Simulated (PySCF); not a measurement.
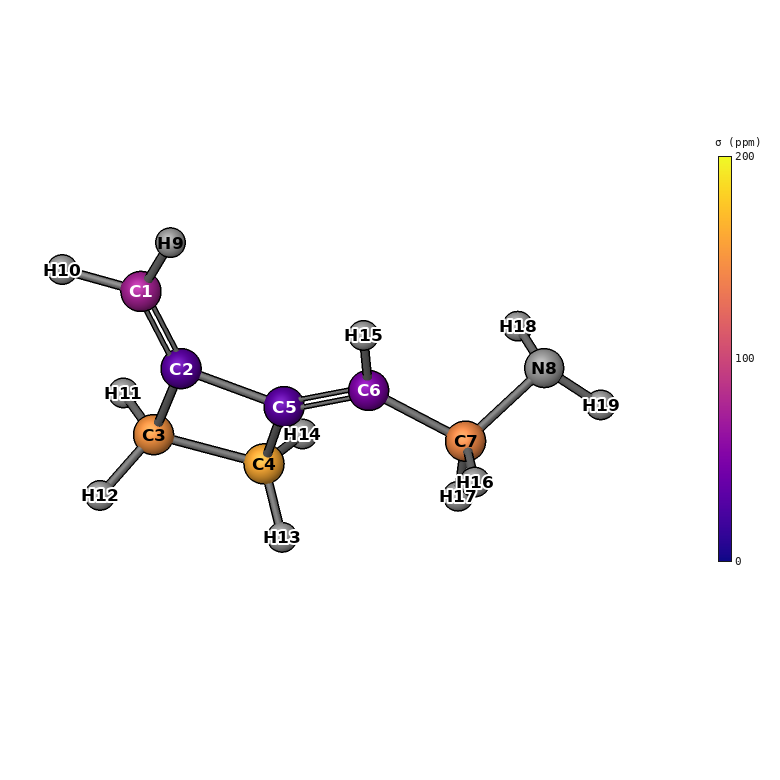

Atoms are coloured by their isotropic NMR shieldings (C only, the others grey). Geometry: a frame of a GFN2-xTB molecular-dynamics simulation, not a minimum. Level of theory: GIAO PBE0/pcSseg-1 NMR shielding, non-relativistic, gas phase (PySCF 2.14.0).

List the isotropic NMR shieldings of the C atoms.

```json
{"atom": "C1", "σ (ppm)": "75.0"}
{"atom": "C2", "σ (ppm)": "33.4"}
{"atom": "C3", "σ (ppm)": "149.5"}
{"atom": "C4", "σ (ppm)": "161.8"}
{"atom": "C5", "σ (ppm)": "33.5"}
{"atom": "C6", "σ (ppm)": "50.4"}
{"atom": "C7", "σ (ppm)": "144.4"}
```

Time and hardware: the PBE0/pcSseg-1 NMR shielding run behind this (19 atoms in its input) took 71 s on one thread (processor not recorded).
